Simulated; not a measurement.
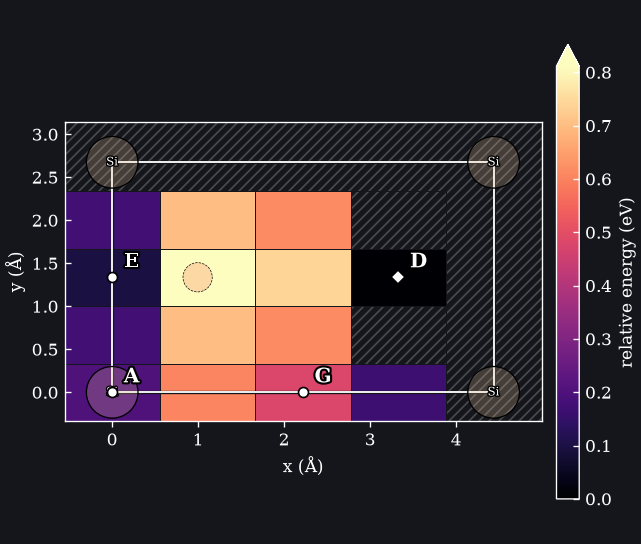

Si on a two-dimensional sheet of SiO of the puckered type (4 atoms of substrate and one adsorbate in a 1 × 1 cell). Si is moved over the surface cell; relaxed at each place: the height of the adsorbate's atoms; substrate rigid; the origin of the map has the adsorbate above Si1. Places are given modulo a cell vector. The map is drawn in real space over the plane of the surface. The grid has 4 × 4 points; 11 points were computed and 3 follow by symmetry. At 2 points there is no value. Energies: eV, counted from the lowest grid point. With one adsorbate in each 1 × 1 cell, its nearest image is 2.7 Å away, so neighbouring adsorbates interact. Method: DFT PBE+D3(BJ), scalar-relativistic, plane waves, PAW. Settings: cutoff 420 eV, k-mesh 6×10×1, gaussian smearing 0.05 eV, spin-polarised.

The picture shows one coloured cell a grid point, labelled circles for the atoms of the top layer and small ones for the second layer, the outline of one cell of the plane, one colour for all values above the top of the scale, hatched blanks where no value was computed, lettered points.

Rank the lettered points by energy, lowest first.

Answer. D (0.00 eV), E (0.10 eV), A (0.20 eV), G (0.48 eV).

PAW datasets: the set soft_1.

Cost: the run behind this (5 atoms in its input) took 63 min of wall time on one thread of AMD EPYC 7571. Launch command: `dft run input.yaml --threads 1 --pin off --max-ram 3072MiB --backend cpu --events-out ev --progress --plain --runs-dir out`. The host was shared, and the program was a development build.
